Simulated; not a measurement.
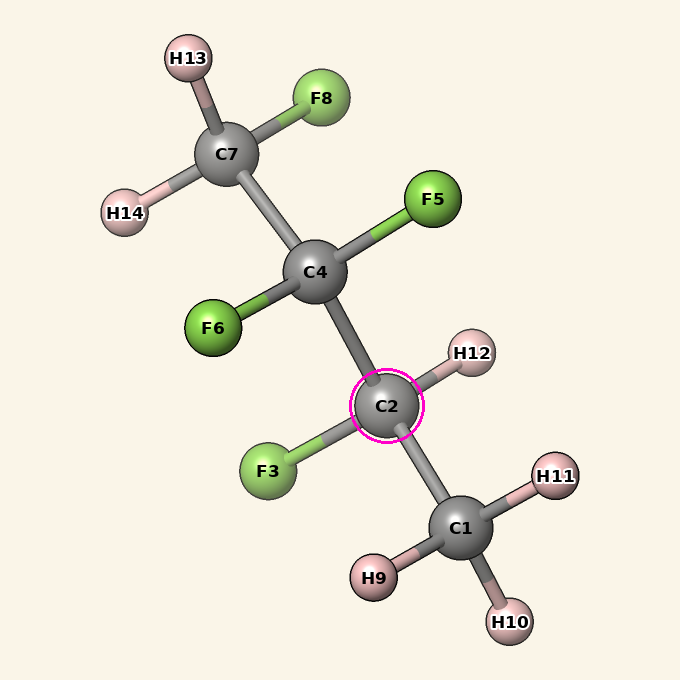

Atoms fade into the background with distance from the viewer. Circles mark the stereogenic atoms. The computed structure is the end point of a PBE-D4/def2-SVP optimisation. No frequency run is at hand to confirm it as a minimum.

Give the R/S and E/Z labels.

C2: R (priorities F3 > C4 > C1 > H12).

Write the isomeric SMILES.

C[C@@H](F)C(F)(F)CF

Time and hardware: the run behind this (14 atoms in its input) needed 16 s on 2 threads of AMD EPYC 7R13. The host was shared with other jobs. The program was a development build.
